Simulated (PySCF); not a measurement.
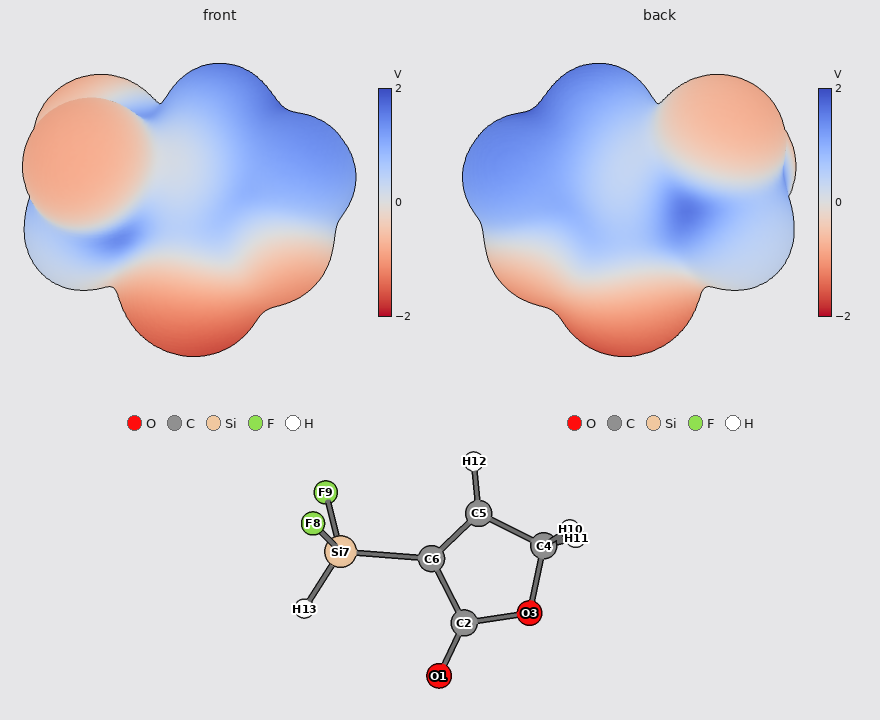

The picture shows: C$_{4}$H$_{4}$F$_{2}$O$_{2}$Si (SMILES O=C1OCC=C1[SiH](F)F). The electrostatic potential painted on the density surface at 0.001 e/bohr³, seen from the front and from behind; red is negative and blue positive. The bare structure is drawn below in the same view.

Geometry: GFN2-xTB.

All numbers below come from PBE0/pcSseg-1, SCF density, gas phase, non-relativistic (PySCF 2.14.0).

```xyz
13

O    -0.0707    2.3424    0.7173
C    -0.4937    1.2845    0.3458
O    -1.8056    1.0347    0.1326
C    -1.9797   -0.2934   -0.3113
C    -0.6027   -0.8673   -0.3570
C     0.2784    0.0564    0.0343
Si    2.1389   -0.0022    0.2125
F     2.4965   -0.8420    1.5247
F     2.6864   -0.9625   -0.9461
H    -2.6326   -0.8276    0.3891
H    -2.4643   -0.2853   -1.2948
H    -0.4129   -1.8779   -0.6672
H     2.8576    1.2408    0.2023
```

### Where is the surface potential most negative and most positive?

The most negative region (about −1.6 V, or −37 kcal/mol for a unit charge) lies over O1, the most positive (about +1.7 V, or +39 kcal/mol for a unit charge) over C4 and C5. O1 is a likely acceptor of a hydrogen bond.

The PBE0/pcSseg-1 NMR shielding run behind this (13 atoms in its input) needed 30 s of wall time on one thread of Arm Neoverse V1, with a peak memory of 0.81 GiB. The host was shared with other jobs, which can slow a run.
